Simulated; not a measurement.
# C8H11In: a changed input and its effect

System: C8H11In, charge +1, multiplicity 2.
Method of the first run: UKS revPBE-D4/def2-TZVP.

The geometry comes from this level: PBE-D4/def2-SVP. Text and figures count atoms from 1; the logs count them from 0 in places.

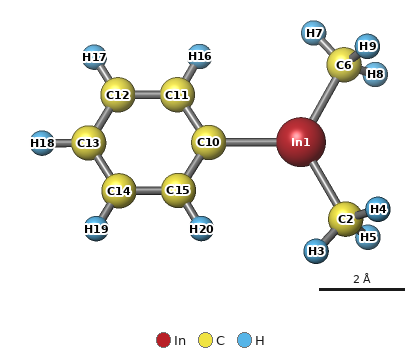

Fig. 1: The input geometry (ball-and-stick view, seen at a tilt; atoms are numbered from 1 in the order of the input). Sticks mark near contacts.

### Input, the first run
```yaml
crystal:
  periodic: [false, false, false]
  atoms:
    - {symbol: In, position_ang: [0.806736, 1.427147, -0.003143]}
    - {symbol: C, position_ang: [2.776547, 1.508251, 0.945514]}
    - {symbol: H, position_ang: [3.012252, 0.561546, 1.468730]}
    - {symbol: H, position_ang: [2.819909, 2.343661, 1.672402]}
    - {symbol: H, position_ang: [3.551572, 1.689774, 0.173384]}
    - {symbol: C, position_ang: [-0.142222, 3.153525, -0.955220]}
    - {symbol: H, position_ang: [-1.072496, 2.864095, -1.480978]}
    - {symbol: H, position_ang: [0.552448, 3.622058, -1.680579]}
    - {symbol: H, position_ang: [-0.390981, 3.911764, -0.185085]}
    - {symbol: C, position_ang: [-0.266233, -0.471302, 0.001041]}
    - {symbol: C, position_ang: [-1.522167, -0.600315, -0.634560]}
    - {symbol: C, position_ang: [-2.215870, -1.821803, -0.635041]}
    - {symbol: C, position_ang: [-1.662646, -2.941866, 0.006368]}
    - {symbol: C, position_ang: [-0.416326, -2.836224, 0.644701]}
    - {symbol: C, position_ang: [0.272506, -1.612005, 0.638738]}
    - {symbol: H, position_ang: [-1.975261, 0.267488, -1.143271]}
    - {symbol: H, position_ang: [-3.193347, -1.901630, -1.136820]}
    - {symbol: H, position_ang: [-2.204648, -3.900459, 0.008677]}
    - {symbol: H, position_ang: [0.020086, -3.713051, 1.148952]}
    - {symbol: H, position_ang: [1.250120, -1.550654, 1.146192]}
basis:
  gaussian: {orbitals: def2-TZVP, initial_orbitals: start.molden}
total_charge: 1
magnetization: {spin_polarized: true, initial_magnetization: 1}
hamiltonian: {xc: {name: revPBE}, dispersion: d4}
scf: {omitted_lower_state_checks: [starts]}
output: {orbitals: {seedname: orbitals}}
```

Launched with:
```bash
dft run in.yaml --threads 4 --pin off --events-out ev --progress --plain --max-ram 6963MiB
```

Hardware: 4 threads of Arm Neoverse V2, 23 GiB of memory available, shared host.

### Output (the first run)
```
Functional definition: revPBE
  parameter kappa = 1.245
  parameter beta = 0.06672455060314922
  exchange = pbe_x(kappa = kappa, mu = beta*pi^2/3)
  correlation = pbe_c(beta = beta)
these checks for a lower state are left out or cut short: starts
2312 factors; their error is unknown
mean field evaluation 1: about -13642.5774 eV, gradient 8.7e0 eV
mean field evaluation 2: about -13642.7374 eV, gradient 2.3e-1 eV
mean field evaluation 4: about -13642.6635 eV, gradient 2.5e-2 eV
mean field evaluation 8: about -13642.6637 eV, gradient 1.6e-3 eV
mean field evaluation 16: about -13642.6638 eV, gradient 1.5e-2 eV
mean field evaluation 32: about -13642.6645 eV, gradient 7.9e-5 eV
mean field -13642.66445794 eV, -501.3586714991 hartree, gradient 3.7e-6 eV, S^2 0.753711; 0 other end points of the search recorded, 0 dependent functions left out
reference -13642.66452968 eV, -501.3586741356 hartree; 40, 39 occupied and 324, 325 virtual orbitals, 2312 factors
Total energy: -13644.12220012 eV, -501.4122425361 hartree
Checks for a lower state left out: starts
```

For the second run the input was changed thus:
```diff
-hamiltonian: {xc: {name: revPBE}, dispersion: d4}
+hamiltonian: {xc: pbe, dispersion: d4}
```

What does this change do to the results?

The total energies belong to different models, so their difference says nothing on which is more stable or more accurate. The HOMO goes from −10.54 to −10.60 eV. The LUMO goes from −10.57 to −10.66 eV. Where the LUMO lies below the HOMO, the two belong to different spins, or the levels aren't filled from the bottom.

### Output (the second run)
```
Functional definition: PBE
  parameter kappa = 0.804
  parameter beta = 0.06672455060314922
  exchange = pbe_x(kappa = kappa, mu = beta*pi^2/3)
  correlation = pbe_c(beta = beta)
these checks for a lower state are left out or cut short: starts
2312 factors; their error is unknown
mean field evaluation 1: about -13632.0205 eV, gradient 8.2e0 eV
mean field evaluation 2: about -13632.2208 eV, gradient 2.4e-1 eV
mean field evaluation 4: about -13632.1470 eV, gradient 2.9e-2 eV
mean field evaluation 8: about -13632.1472 eV, gradient 3.8e-3 eV
mean field evaluation 16: about -13632.1479 eV, gradient 1.9e-2 eV
mean field evaluation 32: about -13632.1488 eV, gradient 1.7e-5 eV
mean field -13632.14876062 eV, -500.9722267506 hartree, gradient 2.6e-6 eV, S^2 0.753315; 0 other end points of the search recorded, 0 dependent functions left out
reference -13632.14881727 eV, -500.9722288323 hartree; 40, 39 occupied and 324, 325 virtual orbitals, 2312 factors
Total energy: -13632.64794018 eV, -500.9905712609 hartree
Checks for a lower state left out: starts
```

### The two runs side by side

```csv
quantity,the first run,the second run
outcome,converged,converged
total energy (hartree),−501.412243,−500.990571
HOMO (eV),−10.54,−10.60
LUMO (eV),−10.57,−10.66
⟨S²⟩,0.754,0.753
basis functions,364,364
wall time (shared host),1.7 min,1.7 min
```
